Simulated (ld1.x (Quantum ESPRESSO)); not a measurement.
Pseudopotential generation for Hf

System: hafnium (Hf, Z = 72), core [Xe] 4f14, reference valence 5d2 6s1.5 6p0 (an ion of charge +0.5), valence charge 4.
Method: PAW potential, PBE, fully relativistic, made with ld1.x (Quantum ESPRESSO) 7.5.

Input file:
```
 &input
   title='Hf', zed=72., rel=2, dft='PBE', iswitch=3,
   config='[Xe] 4f14 5d2 6s1.5 6p0', rel_dist='average',
   nld=5, rlderiv=5.00, eminld=-3.0, emaxld=5.0, deld=0.02
 /
 &inputp
   pseudotype=3, lpaw=.true., tm=.true., lloc=-2, rcloc=2.55,
   nlcc=.true.,
   which_augfun='PSQ', rmatch_augfun_nc=.true.,
   file_pseudopw='Hf.UPF', file_wfcaegen='ae.wfc', file_wfcncgen='nc.wfc', file_beta='beta', file_chi='chi', file_wfcusgen='us.wfc'
 /
6
6S  1  0   1.50   0.00  2.75  2.90  0.0
6S  1  0   0.00   0.90  2.75  2.90  0.0
6P  2  1   0.00   0.00  3.40  4.60  0.0
6P  2  1   0.00   2.70  3.40  4.60  0.0
5D  3  2   2.00   0.00  2.20  2.65  0.0
5D  3  2   0.00   1.65  2.20  2.65  0.0
 &test
   configts(1)='5d2 6s1.5 6p0'
 /
```

Hardware: 1 CPU thread, shared host.

Launched with:
```bash
ld1.x < Hf.in > Hf.out
```

The program's output:
```
     Program LD1 v.7.5
     --------------------------- All-electron run ----------------------------

     Hf
     dirac relativistic calculation

     atomic number is 72.00
     dft =PBE   lsd =0 sic =0 latt =0  beta=0.20 tr2=1.0E-14
     Exchange-correlation= PBE
                           (   1   4   3   4   0   0   0)
     mesh =1271 r(mesh) =  99.31870 a.u. xmin = -7.00 dx = 0.01250
     1 Ry =  13.60569312 eV, c = 137.03599908

     n l j   nl                  e(Ry)          e(Ha)          e(eV)
     Spin orbit split results
     1 0 0.5 1S 1( 2.00)     -4792.4470     -2396.2235    -65204.5633
     2 0 0.5 2S 1( 2.00)      -819.2564      -409.6282    -11146.5508
     2 1 0.5 2P 1( 2.00)      -782.3841      -391.1920    -10644.8779
     2 1 1.5 2P 1( 4.00)      -694.7768      -347.3884     -9452.9196
     3 0 0.5 3S 1( 2.00)      -186.8459       -93.4230     -2542.1682
     3 1 0.5 3P 1( 2.00)      -170.5167       -85.2583     -2319.9975
     3 1 1.5 3P 1( 4.00)      -151.7418       -75.8709     -2064.5527
     4 0 0.5 4S 1( 2.00)       -37.8351       -18.9176      -514.7729
     4 1 0.5 4P 1( 2.00)       -31.1475       -15.5737      -423.7832
     4 1 1.5 4P 1( 4.00)       -26.8515       -13.4258      -365.3337
     3 2 1.5 3D 1( 4.00)      -124.1379       -62.0689     -1688.9822
     3 2 2.5 3D 1( 6.00)      -120.0437       -60.0219     -1633.2782
     5 0 0.5 5S 1( 2.00)        -5.1561        -2.5781       -70.1523
     5 1 0.5 5P 1( 2.00)        -3.2664        -1.6332       -44.4420
     5 1 1.5 5P 1( 4.00)        -2.6958        -1.3479       -36.6785
     4 2 1.5 4D 1( 4.00)       -15.8702        -7.9351      -215.9249
     4 2 2.5 4D 1( 6.00)       -15.0836        -7.5418      -205.2224
     4 3 2.5 4F 1( 6.00)        -1.5468        -0.7734       -21.0459
     4 3 3.5 4F 1( 8.00)        -1.4187        -0.7093       -19.3021
     5 2 1.5 5D 1( 0.80)        -0.4484        -0.2242        -6.1011
     5 2 2.5 5D 1( 1.20)        -0.4132        -0.2066        -5.6217
     6 0 0.5 6S 1( 1.50)        -0.5842        -0.2921        -7.9487
     6 1 0.5 6P 1( 0.00)        -0.3046        -0.1523        -4.1445
     6 1 1.5 6P 1( 0.00)        -0.2671        -0.1335        -3.6339
     Averaged results
     1 0     1S 1( 2.00)     -4792.4470     -2396.2235    -65204.5633
     2 0     2S 1( 2.00)      -819.2564      -409.6282    -11146.5508
     2 1     2P 1( 6.00)      -723.9792      -361.9896     -9850.2390
     3 0     3S 1( 2.00)      -186.8459       -93.4230     -2542.1682
     3 1     3P 1( 6.00)      -158.0001       -79.0001     -2149.7010
     4 0     4S 1( 2.00)       -37.8351       -18.9176      -514.7729
     4 1     4P 1( 6.00)       -28.2835       -14.1418      -384.8169
     3 2     3D 1(10.00)      -121.6814       -60.8407     -1655.5598
     5 0     5S 1( 2.00)        -5.1561        -2.5781       -70.1523
     5 1     5P 1( 6.00)        -2.8860        -1.4430       -39.2663
     4 2     4D 1(10.00)       -15.3982        -7.6991      -209.5034
     4 3     4F 1(14.00)        -1.4736        -0.7368       -20.0494
     5 2     5D 1( 2.00)        -0.4273        -0.2136        -5.8135
     6 0     6S 1( 1.50)        -0.5842        -0.2921        -7.9487
     6 1     6P 1( 0.00)        -0.2796        -0.1398        -3.8041

     final scf error:  7.6E-15 reached in  36 iterations

     Etot =  -30195.141557 Ry,  -15097.570779 Ha, -410825.829831 eV

     Ekin =   33783.864576 Ry,   16891.932288 Ha,  459652.893933 eV
     Encl =  -75190.553165 Ry,  -37595.276583 Ha,-1023019.592112 eV
     Eh   =   11830.778703 Ry,    5915.389352 Ha,  160965.944440 eV
     Exc  =    -619.231671 Ry,    -309.615836 Ha,   -8425.076093 eV

     normalization and overlap integrals

     s(1S/1S) =  1.000000  <r> =   0.0190  <r2> =    0.0005  r(max) =   0.0120
     s(2S/2S) =  1.000000  <r> =   0.0798  <r2> =    0.0076  r(max) =   0.0679
     s(2P/2P) =  1.000000  <r> =   0.0661  <r2> =    0.0054  r(max) =   0.0516
     s(2P/2P) =  1.000000  <r> =   0.0738  <r2> =    0.0066  r(max) =   0.0577
     s(3S/3S) =  1.000000  <r> =   0.2081  <r2> =    0.0497  r(max) =   0.1917
     s(3P/3P) =  1.000000  <r> =   0.1981  <r2> =    0.0457  r(max) =   0.1801
     s(3P/3P) =  1.000000  <r> =   0.2125  <r2> =    0.0524  r(max) =   0.1941
     s(4S/4S) =  1.000000  <r> =   0.4681  <r2> =    0.2477  r(max) =   0.4375
     s(4P/4P) =  1.000000  <r> =   0.4746  <r2> =    0.2567  r(max) =   0.4375
     s(4P/4P) =  1.000000  <r> =   0.5075  <r2> =    0.2932  r(max) =   0.4657
     s(3D/3D) =  1.000000  <r> =   0.1863  <r2> =    0.0408  r(max) =   0.1531
     s(3D/3D) =  1.000000  <r> =   0.1908  <r2> =    0.0426  r(max) =   0.1570
     s(5S/5S) =  1.000000  <r> =   1.1360  <r2> =    1.4529  r(max) =   1.0109
     s(5P/5P) =  1.000000  <r> =   1.2668  <r2> =    1.8246  r(max) =   1.1033
     s(5P/5P) =  1.000000  <r> =   1.3769  <r2> =    2.1584  r(max) =   1.1893
     s(4D/4D) =  1.000000  <r> =   0.5285  <r2> =    0.3244  r(max) =   0.4657
     s(4D/4D) =  1.000000  <r> =   0.5400  <r2> =    0.3385  r(max) =   0.4775
     s(4F/4F) =  1.000000  <r> =   0.6707  <r2> =    0.5826  r(max) =   0.4542
     s(4F/4F) =  1.000000  <r> =   0.6836  <r2> =    0.6077  r(max) =   0.4599
     s(5D/5D) =  1.000000  <r> =   2.3219  <r2> =    6.6041  r(max) =   1.6460
     s(5D/5D) =  1.000000  <r> =   2.4245  <r2> =    7.2159  r(max) =   1.7089
     s(6S/6S) =  1.000000  <r> =   3.3191  <r2> =   12.4842  r(max) =   2.8529
     s(6P/6P) =  1.000000  <r> =   4.3040  <r2> =   21.1858  r(max) =   3.5727
     s(6P/6P) =  1.000000  <r> =   4.6617  <r2> =   24.8110  r(max) =   3.8994

     ------------------------ End of All-electron run ------------------------

     --------------------- Generating PAW atomic setup --------------------

      Generating local potential from pseudized AE potential:
      Matching radius rcloc =   2.5500
      Enforcing V''(0)=0 (lloc=-2)

      Local pseudo, rcloc= 2.581 Estimated cut-off energy=     4.90 Ry

      Computing core charge for nlcc:

       r > 1.96 : true rho core
       r < 1.96 : rho core = a sin(br)/r    a=   2.74  b=   1.38

      Integrated core pseudo-charge :   4.96

     Fully relativistic calculation: |psi|^2

     Wfc 6S LC norm =  0.99995683 SC norm =  0.00004290 missing  0.00000028
     Speed at rcutus      0.443 a.u.,  v/c =  0.003236,  (v/c)^2 =  0.00001047

     Wfc 6P LC norm =  0.99997522 SC norm =  0.00002466 missing  0.00000012
     Speed at rcutus      0.204 a.u.,  v/c =  0.001488,  (v/c)^2 =  0.00000221

     Wfc 6P LC norm =  0.99997861 SC norm =  0.00002022 missing  0.00000117
     Speed at rcutus      0.230 a.u.,  v/c =  0.001676,  (v/c)^2 =  0.00000281

     Wfc 5D LC norm =  0.99990747 SC norm =  0.00009251 missing  0.00000001
     Speed at rcutus      0.493 a.u.,  v/c =  0.003598,  (v/c)^2 =  0.00001294

     Wfc 5D LC norm =  0.99991508 SC norm =  0.00008471 missing  0.00000020
     Speed at rcutus      0.512 a.u.,  v/c =  0.003733,  (v/c)^2 =  0.00001393
      Wfc-us  6S rcutus= 2.925  Estimated cut-off energy=     5.25 Ry
      Wfc-us  6S rcutus= 2.925  Estimated cut-off energy=     8.22 Ry
      Wfc-us  6P rcutus= 4.587  Estimated cut-off energy=     3.74 Ry
      Wfc-us  6P rcutus= 4.587  Estimated cut-off energy=     3.68 Ry
      Wfc-us  6P rcutus= 4.587  Estimated cut-off energy=     5.71 Ry
      Wfc-us  6P rcutus= 4.587  Estimated cut-off energy=     5.39 Ry
      Wfc-us  5D rcutus= 2.647  Estimated cut-off energy=    16.45 Ry
      Wfc-us  5D rcutus= 2.647  Estimated cut-off energy=    16.39 Ry
      Wfc-us  5D rcutus= 2.647  Estimated cut-off energy=    30.79 Ry
      Wfc-us  5D rcutus= 2.647  Estimated cut-off energy=    30.56 Ry

     Required augmentation: PSQ   radius:    4.600000

     Q pseudized with Bessel functions
     Expected ecutrho=      88.8385 due to l1=  2   l2=  2

 %%%%%%%%%%%%%%%%%%%%%%%%%%%%%%%%%%%%%%%%%%%%%%%%%%%%%%%%%%%%%%%%%%%%%%%%%%%%%%
     Error in routine new_paw_hamiltonian (1):
     negative rho
 %%%%%%%%%%%%%%%%%%%%%%%%%%%%%%%%%%%%%%%%%%%%%%%%%%%%%%%%%%%%%%%%%%%%%%%%%%%%%%

     stopping ...
```

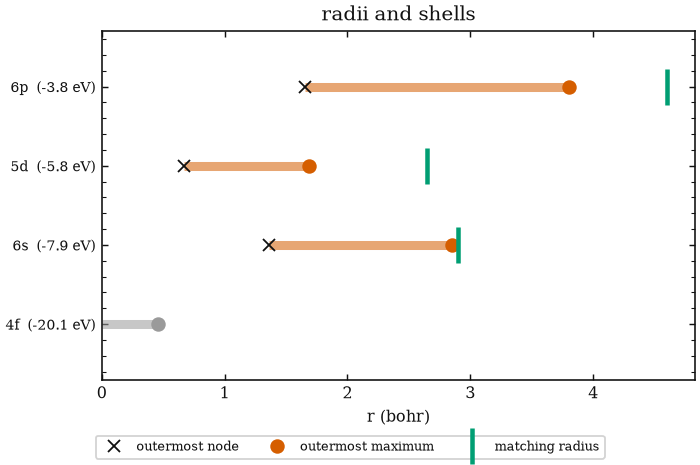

**Figure 1.** Outer shells of the all-electron reference atom: each bar runs from the outermost node (or the nucleus) to the outermost maximum of u(r); the tick is the radius chosen for the pseudo-wave. Shells without a tick have no pseudo-wave of their own. Levels, nodes and maxima are from ld1.x, scalar-relativistic.

- Radii against the shells: 6s: 2.90 bohr, outside the maximum; 5d: 2.65 bohr, outside the maximum; 6p: 4.60 bohr, outside the maximum.

What the run reported:

- outcome: ended with an error

What went wrong:

The generator stopped with the message “new_paw_hamiltonian: negative rho”. In words: the spherical valence density built from the smooth waves and the augmentation charge turned negative at some radius.

Timing: the calculation behind this lasted 0.23 s of wall time on one thread (processor not recorded).
